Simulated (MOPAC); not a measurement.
# CH6GeOS (SMILES C[O][GeH2][SH]): PM6

What is the adiabatic ionisation energy of CH6GeOS at PM6? 

The results are computed with MOPAC 23.2.5.

6 further runs of the same task are left out: 6 set aside as unsound or not needed.

**1. The structure to begin with**

The species is CH6GeOS (10 atoms), meant as a singlet with charge 0. SMILES: `C[O][GeH2][SH]`. All atoms were displaced at random from a relaxed shape. The run starts from this shape.

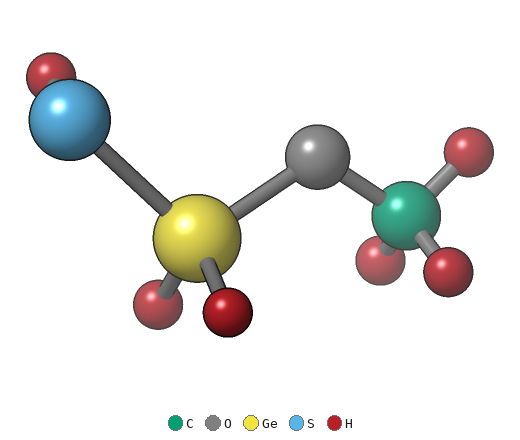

The structure, seen from a chosen angle (carbon teal, oxygen grey, germanium yellow, sulfur blue, hydrogen red).

**2. A structure relaxation at PM6**

input.mop reads:

```
PM6 GNORM=0.01 CYCLES=300 GRADIENTS DISP BONDS AUX(PRECISION=6) T=10M THREADS=1
CH6GeOS

C      0.419469 +1     1.562659 +1     0.506622 +1
O      0.777755 +1     0.207733 +1     0.265831 +1
Ge    -0.415682 +1    -0.797962 +1    -0.634736 +1
S      0.320574 +1    -2.858327 +1    -0.580166 +1
H      0.410288 +1     2.139609 +1    -0.419275 +1
H     -0.517940 +1     1.673529 +1     1.021881 +1
H      1.223451 +1     1.991948 +1     1.126340 +1
H     -1.773971 +1    -0.658624 +1     0.058464 +1
H     -0.444227 +1    -0.355437 +1    -2.087119 +1
H      0.083105 +1    -3.007671 +1     0.756426 +1
```

Run with:

```console
mopac input.mop
```

input.out:

```text
MOPAC v23.2.5
PM6 CALCULATION RESULTS
[...]
 *  GNORM      - EXIT WHEN GRADIENT NORM DROPS BELOW 0.010
[...]
           Empirical Formula: C H6 O Ge S  =    10 atoms
      MOLECULAR POINT GROUP   :   C1
[...]
 CYCLE:     1 TIME:   0.008 TIME LEFT: 10.00M  GRAD.:    48.065 HEAT: -41.58925
[...]
 CYCLE:   142 TIME:   0.008 TIME LEFT:  9.99M  GRAD.:     0.094 HEAT: -49.40879
[...]
     SCF FIELD WAS ACHIEVED
[...]
                              SUM =        -49.40879 KCAL/MOL = FINAL HEAT OF FORMATION
          TOTAL ENERGY            =       -750.67855 EV
          ELECTRONIC ENERGY       =      -2250.68959 EV
          CORE-CORE REPULSION     =       1500.01104 EV
          COSMO AREA              =        131.46 SQUARE ANGSTROMS
          COSMO VOLUME            =        123.57 CUBIC ANGSTROMS
          GRADIENT NORM           =          0.09422          =       0.02980 PER ATOM
          IONIZATION POTENTIAL    =          9.302278 EV
          HOMO LUMO ENERGIES (EV) =         -9.302 -0.411
          NO. OF FILLED LEVELS    =         13
          MOLECULAR WEIGHT        =        138.7078         POINT GROUP:  C1
[...]
                             CARTESIAN COORDINATES
   1    C        0.527462229     1.118872431     0.889987855
   2    O        0.610665801     0.564867610    -0.403594067
   3   Ge       -0.444401737    -0.757478754    -1.016839112
   4    S        0.025680433    -2.561283600     0.221948910
   5    H       -0.461501067     1.557804480     1.067266245
   6    H        0.762050355     0.363163234     1.650952763
   7    H        1.297440337     1.906431689     0.891703197
   8    H       -1.880032407    -0.413437787    -0.735546624
   9    H        0.096126942    -0.874456773    -2.413568394
  10    H        1.366447539    -2.665929592     0.058496872
           Empirical Formula: C H6 O Ge S  =    10 atoms
[...]
              NET ATOMIC CHARGES AND DIPOLE CONTRIBUTIONS
  ATOM NO.   TYPE          CHARGE      No. of ELECS.   s-Pop       p-Pop       d-Pop
    1          C          -0.121000        4.1210     1.08685     3.03415
    2          O          -0.641170        6.6412     1.78025     4.86092
    3         Ge           0.615928        3.3841     1.17994     2.20413
    4          S          -0.533194        6.5332     1.93223     4.49755     0.10342
    5          H           0.112125        0.8879     0.88788
    6          H           0.125961        0.8740     0.87404
    7          H           0.143483        0.8565     0.85652
    8          H           0.026645        0.9734     0.97335
    9          H           0.050693        0.9493     0.94931
   10          H           0.220528        0.7795     0.77947
 DIPOLE           X         Y         Z       TOTAL
 POINT-CHG.    -1.231     1.212    -1.283     2.151
 HYBRID         0.159    -0.159     0.455     0.508
 SUM           -1.072     1.052    -0.827     1.715
[...]
 * JOB ENDED NORMALLY *
[...]
```

It took 0.95 s on 1 thread of Intel Xeon Platinum 8488C (Sapphire Rapids), shared host.

Step by step:

```
step  energy from the first frame kept (eV)  largest force (eV/Å)
   0                                 0.0000                1.4424
   6                                -0.1036                0.4693
  12                                -0.1291                0.1367
  18                                -0.1392                0.0636
  24                                -0.1505                0.0628
  30                                -0.1647                0.1273
  36                                -0.1949                0.2836
  42                                -0.2275                0.1118
  48                                -0.2533                0.2311
  54                                -0.2796                0.1311
  60                                -0.2855                0.1042
  66                                -0.2960                0.1373
  72                                -0.3119                0.1344
  78                                -0.3229                0.1092
  84                                -0.3284                0.0707
  90                                -0.3340                0.0530
  96                                -0.3350                0.0298
 102                                -0.3358                0.0869
 108                                -0.3386                0.0677
 114                                -0.3391                0.0041
 120                                -0.3391                0.0029
 126                                -0.3391                0.0014
 132                                -0.3391                0.0056
 138                                -0.3391                0.0004
 141                                -0.3391                0.0024
```

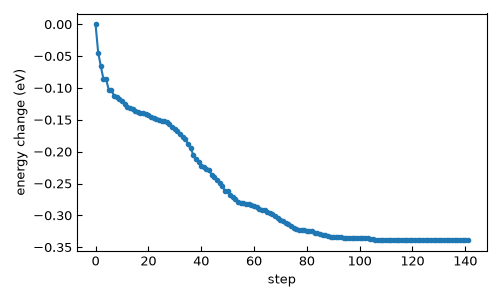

Energy along the run.

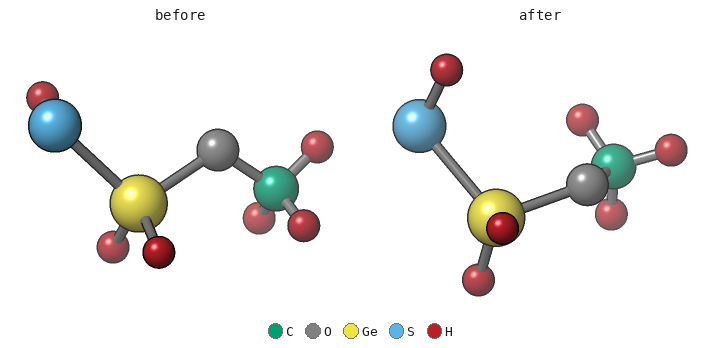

Before and after, at one scale.

After the run. Bond lengths: C1–O2 1.410 Å, O2–Ge3 1.799 Å, Ge3–S4 2.238 Å, C1–H5 1.096 Å, C1–H6 1.098 Å, C1–H7 1.101 Å, Ge3–H8 1.503 Å, Ge3–H9 1.502 Å, S4–H10 1.355 Å. Some angles: C1–O2–Ge3 124.5°, O2–Ge3–S4 106.3°, O2–C1–H5 111.0°, O2–C1–H6 110.7°, O2–C1–H7 104.0°, O2–Ge3–H8 109.2°, O2–Ge3–H9 99.4°, S4–Ge3–H8 106.4°, S4–Ge3–H9 112.1°, Ge3–S4–H10 101.7°.

**3. The doublet cation: a geometry optimisation at PM6**

mol.mop reads:

```
CYCLES=300 UHF GNORM=0.05 DISP DOUBLET CHARGE=1 PM6 AUX(PRECISION=9) THREADS=1
CH6GeOS charge 1

C      0.527462 +1     1.118872 +1     0.889988 +1
O      0.610666 +1     0.564868 +1    -0.403594 +1
Ge    -0.444402 +1    -0.757479 +1    -1.016839 +1
S      0.025680 +1    -2.561284 +1     0.221949 +1
H     -0.461501 +1     1.557804 +1     1.067266 +1
H      0.762050 +1     0.363163 +1     1.650953 +1
H      1.297440 +1     1.906432 +1     0.891703 +1
H     -1.880032 +1    -0.413438 +1    -0.735547 +1
H      0.096127 +1    -0.874457 +1    -2.413568 +1
H      1.366448 +1    -2.665930 +1     0.058497 +1
```

Run with:

```console
mopac mol.mop
```

mol.out:

```text
MOPAC v23.2.5
PM6 CALCULATION RESULTS
[...]
 *  GNORM      - EXIT WHEN GRADIENT NORM DROPS BELOW 0.050
[...]
           Empirical Formula: C H6 O Ge S  =    10 atoms
      MOLECULAR POINT GROUP   :   C1
[...]
 CYCLE:     1 TIME:   0.008 TIME LEFT:  2.00D  GRAD.:    61.035 HEAT:  156.2763
[...]
 CYCLE:   129 TIME:   0.008 TIME LEFT:  2.00D  GRAD.:     0.086 HEAT:  149.5262
[...]
     SCF FIELD WAS ACHIEVED
[...]
                              SUM =        149.52622 KCAL/MOL = FINAL HEAT OF FORMATION
          TOTAL ENERGY            =       -742.05191 EV
          ELECTRONIC ENERGY       =      -2253.18111 EV
          CORE-CORE REPULSION     =       1511.12920 EV
          COSMO AREA              =        133.23 SQUARE ANGSTROMS
          COSMO VOLUME            =        125.76 CUBIC ANGSTROMS
          GRADIENT NORM           =          0.08554          =       0.02705 PER ATOM
          IONIZATION POTENTIAL    =         14.594169 EV
          ALPHA SOMO LUMO (EV)    =        -14.779 -5.909
          BETA  SOMO LUMO (EV)    =        -14.594 -7.917
          NO. OF ALPHA ELECTRONS  =         13
          NO. OF BETA  ELECTRONS  =         12
          MOLECULAR WEIGHT        =        138.7078         POINT GROUP:  C1
[...]
                             CARTESIAN COORDINATES
   1    C        0.546737871     1.163605914     0.853883972
   2    O        0.663036234     0.237653744    -0.216514429
   3   Ge       -0.592108736    -0.681254305    -1.031526575
   4    S        0.245205493    -2.630451464     0.041887482
   5    H        0.026314630     2.068076723     0.511117812
   6    H        0.045857922     0.714353294     1.717488160
   7    H        1.596439234     1.413657192     1.096197047
   8    H       -1.970263633    -0.454034069    -0.504980771
   9    H       -0.102147209    -0.899356641    -2.427595159
  10    H        1.324544548    -2.076637931     0.646524237
           Empirical Formula: C H6 O Ge S  =    10 atoms
[...]
              NET ATOMIC CHARGES AND DIPOLE CONTRIBUTIONS
  ATOM NO.   TYPE          CHARGE      No. of ELECS.   s-Pop       p-Pop       d-Pop
    1          C          -0.135155        4.1352     1.09830     3.03685
    2          O          -0.641952        6.6420     1.76542     4.87653
    3         Ge           0.829234        3.1708     1.20223     1.96854
    4          S           0.142110        5.8579     1.91895     3.79164     0.14730
    5          H           0.148835        0.8512     0.85116
    6          H           0.129860        0.8701     0.87014
    7          H           0.177774        0.8222     0.82223
    8          H           0.043755        0.9562     0.95624
    9          H           0.073059        0.9269     0.92694
   10          H           0.232481        0.7675     0.76752
 DIPOLE           X         Y         Z       TOTAL
 POINT-CHG.    -1.561    -1.606     0.445     2.283
 HYBRID         0.389    -0.684     0.385     0.876
 SUM           -1.173    -2.290     0.830     2.703
[...]
                    (S**2)  =    0.760842
[...]
 * JOB ENDED NORMALLY *
[...]
```

It took 0.89 s on 1 thread of Intel Xeon Platinum 8488C (Sapphire Rapids), shared host.

Step by step:

```
step  energy from the first frame kept (eV)  largest force (eV/Å)
   0                                 0.0000                2.1197
   6                                -0.2239                0.5322
  12                                -0.2426                0.1242
  18                                -0.2558                0.0564
  24                                -0.2620                0.1467
  30                                -0.2732                0.1381
  36                                -0.2789                0.0594
  42                                -0.2829                0.0333
  48                                -0.2834                0.0233
  54                                -0.2837                0.0152
  60                                -0.2840                0.0147
  66                                -0.2845                0.0255
  72                                -0.2856                0.0131
  78                                -0.2884                0.0271
  84                                -0.2900                0.1148
  90                                -0.2916                0.0209
  96                                -0.2922                0.0419
 102                                -0.2923                0.0077
 108                                -0.2926                0.0508
 114                                -0.2927                0.0169
 120                                -0.2927                0.0048
 126                                -0.2927                0.0148
 128                                -0.2927                0.0019
```

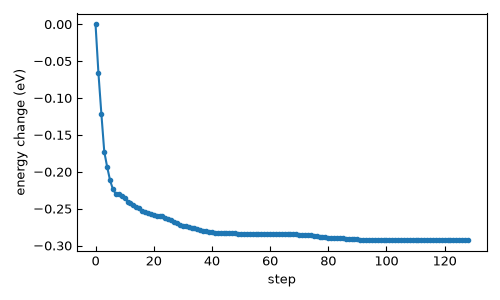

Energy along the run.

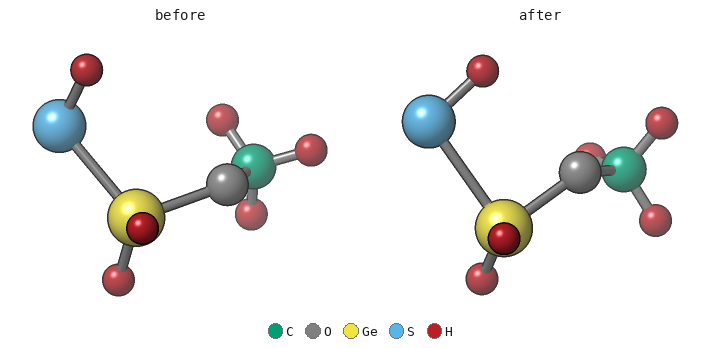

Before and after, at one scale.

After the run. Bond lengths: C1–O2 1.420 Å, O2–Ge3 1.756 Å, Ge3–S4 2.378 Å, C1–H5 1.098 Å, C1–H6 1.095 Å, C1–H7 1.106 Å, Ge3–H8 1.493 Å, Ge3–H9 1.496 Å, S4–H10 1.355 Å. Some angles: C1–O2–Ge3 129.2°, O2–Ge3–S4 88.2°, O2–C1–H5 109.9°, O2–C1–H6 111.4°, O2–C1–H7 103.6°, O2–Ge3–H8 114.6°, O2–Ge3–H9 106.0°, S4–Ge3–H8 106.9°, S4–Ge3–H9 100.7°, Ge3–S4–H10 98.4°.

**4. Outcome**

Level: PM6.

```
                                                               quantity           value
                                    run 1, PM6: total energy at the end    -27.58693 Eh
                                              run 1, PM6: dipole moment          1.71 D
                                                run 1, PM6: HOMO energy        -9.30 eV
                                                run 1, PM6: LUMO energy        -0.41 eV
                                              run 1, PM6: HOMO–LUMO gap         8.89 eV
                                          run 1, PM6: heat of formation  -49.4 kcal/mol
                                doublet cation: total energy at the end    -27.26990 Eh
                             doublet cation: HOMO energy (over α and β)       -14.59 eV
                             doublet cation: LUMO energy (over α and β)        -7.92 eV
                                      doublet cation: heat of formation  149.5 kcal/mol
                                                   doublet cation: ⟨S²⟩           0.761
adiabatic ionisation energy (to the doublet cation, no zero-point term)        8.627 eV
```

The adiabatic ionisation energy (to the doublet cation, no zero-point term) is 8.63 eV (199 kcal/mol). The optimisation (run 1, PM6) took 141 steps and changed the energy by -0.339 eV. The optimisation (doublet cation) took 128 steps and changed the energy by -0.293 eV.
